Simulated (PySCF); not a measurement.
# C7H13NSi: what the fields show

```yaml
atoms:
  - { symbol: C, position_ang: [-1.9363, -1.6924, -0.4142] }
  - { symbol: C, position_ang: [-0.7630, -1.1006, -0.2419] }
  - { symbol: C, position_ang: [0.2509, -1.6362, 0.7226] }
  - { symbol: C, position_ang: [-0.4038, 0.1353, -1.0131] }
  - { symbol: C, position_ang: [0.9564, 0.0258, -1.7490] }
  - { symbol: Si, position_ang: [1.8051, 1.2265, -0.5184] }
  - { symbol: C, position_ang: [-0.0652, 1.3601, -0.1150] }
  - { symbol: C, position_ang: [-0.5284, 1.3342, 1.2877] }
  - { symbol: N, position_ang: [0.1786, 1.8413, 2.1955] }
  - { symbol: H, position_ang: [-2.2138, -2.5811, 0.1279] }
  - { symbol: H, position_ang: [-2.6693, -1.3155, -1.1083] }
  - { symbol: H, position_ang: [0.5411, -0.8710, 1.4404] }
  - { symbol: H, position_ang: [1.1504, -1.9545, 0.1984] }
  - { symbol: H, position_ang: [-0.1513, -2.4897, 1.2630] }
  - { symbol: H, position_ang: [-1.2240, 0.3546, -1.7023] }
  - { symbol: H, position_ang: [0.8821, 0.4223, -2.7605] }
  - { symbol: H, position_ang: [1.3236, -0.9936, -1.8377] }
  - { symbol: H, position_ang: [2.6444, 0.6076, 0.5005] }
  - { symbol: H, position_ang: [2.4351, 2.4114, -1.0989] }
  - { symbol: H, position_ang: [-0.4941, 2.2605, -0.5637] }
  - { symbol: H, position_ang: [-1.5111, 0.8621, 1.4519] }
  - { symbol: H, position_ang: [-0.2180, 1.8126, 3.1325] }
```

Geometry: GFN2-xTB.

All numbers below come from PySCF 2.14.0, PBE0/pcSseg-1, SCF density, gas phase, non-relativistic.

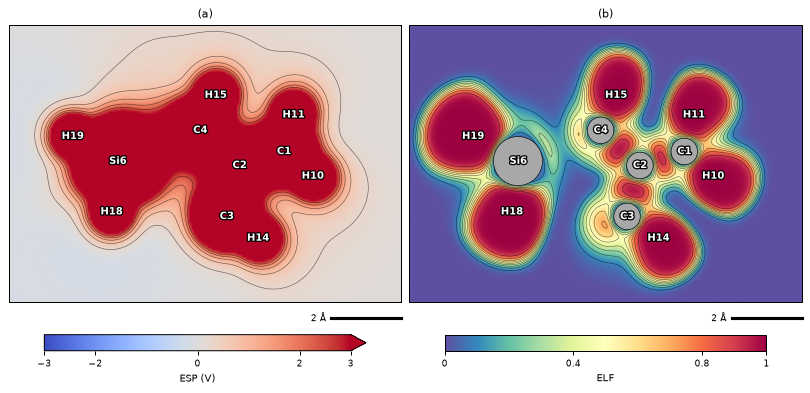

Figure 1. (a) molecular electrostatic potential; (b) electron localisation function on the plane of atoms C2, C1 and H10. Grey discs cover the atomic cores in the ELF map.

Q: Read the bonding off the picture.

A:
- The section cuts through C, Si and H sites.
- C–C (1.33 Å): the ELF peaks at about 0.95 between the atoms; a short, multiple covalent bond.
- C–C (1.50 Å): the ELF peaks at about 0.95 between the atoms; a covalent bond.
- C–H (1.08 Å): the ELF climbs to about 1 towards the hydrogen, as it does in any bond to H; an ordinary covalent bond to hydrogen.
- Si–H (1.46 Å): the ELF climbs to about 1 towards the hydrogen.
- The potential has no marked negative region in this plane.

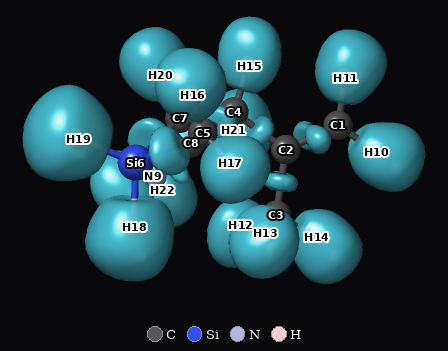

Figure 2. Isosurface of the ELF at 0.85 (cyan), seen from one side. Core shells and regions of very low density are left out.

Q: What do the ELF domains correspond to?

A: The surface consists of six regions between bonded C–C atoms (shared pairs), one region between bonded C–N atoms (shared pairs), two regions between bonded C–Si atoms (shared pairs), 13 regions around hydrogen nuclei and one lobe on N, pointing away from the bonds (lone pairs).


C–N (1.26 Å): the ELF peaks at about 0.90 between the atoms (a short, multiple covalent bond).

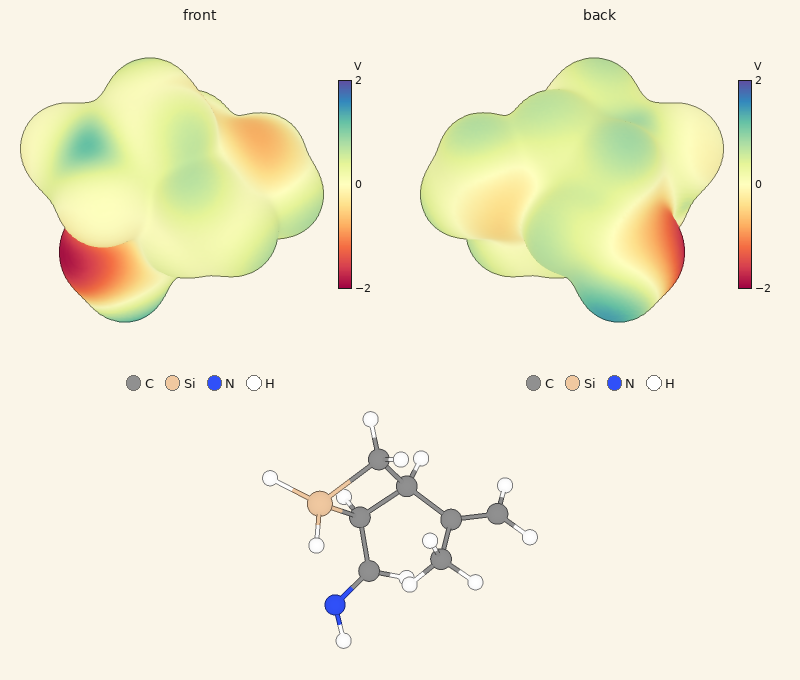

Figure 3. The molecular electrostatic potential painted on the density surface at 0.002 e/bohr³, seen from the front and from behind; the colour scale runs from red (negative) to blue (positive). The bare structure is drawn below in the same view.

Q: Which sites attract a positive test charge, and which a negative one?

A: A positive charge is drawn to the negative regions and a negative charge to the positive ones. The most negative region (about −1.8 V) lies over N9, the most positive (about +1.3 V) over H22. N9 is a likely acceptor of a hydrogen bond.

The PBE0/pcSseg-1 NMR shielding run behind this (22 atoms in its input) needed 3.2 min on one thread of Intel Xeon at 2.5 GHz, with a peak memory of 1 GiB. The host was shared with other jobs.
